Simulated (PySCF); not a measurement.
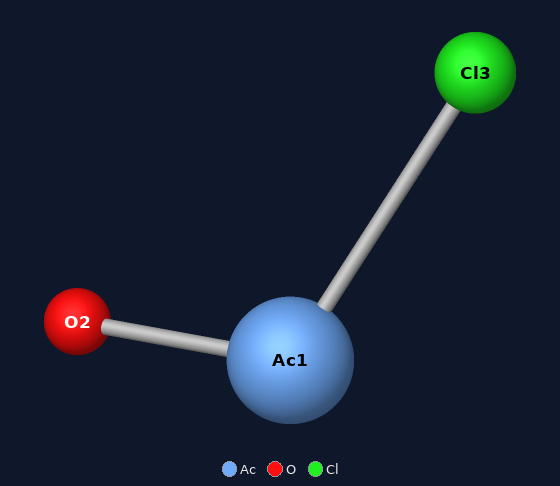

The species is neutral and a spin singlet. Harmonic vibrations computed with RKS-based B3LYP, Ac Stuttgart RSC 1997 with ECP60, O def2-SVP, Cl def2-SVP; scalar-relativistic core potentials; density fitting (PySCF 2.14.0) at a stationary point of the same level.

Question: Is this a minimum or a saddle point?

Answer: A minimum: no imaginary frequency, and the lowest mode lies at 113 cm⁻¹.

Question: List the wavenumbers.

Answer: 3 modes: 113, 283, 759 cm⁻¹.

The search tried a few shapes and spins; others may lie lower.

Cost: the PySCF run behind this (3 atoms in its input) took 96 s (wall time) on 2 threads of Arm Neoverse V2. The host was shared with other jobs, which can slow a run.
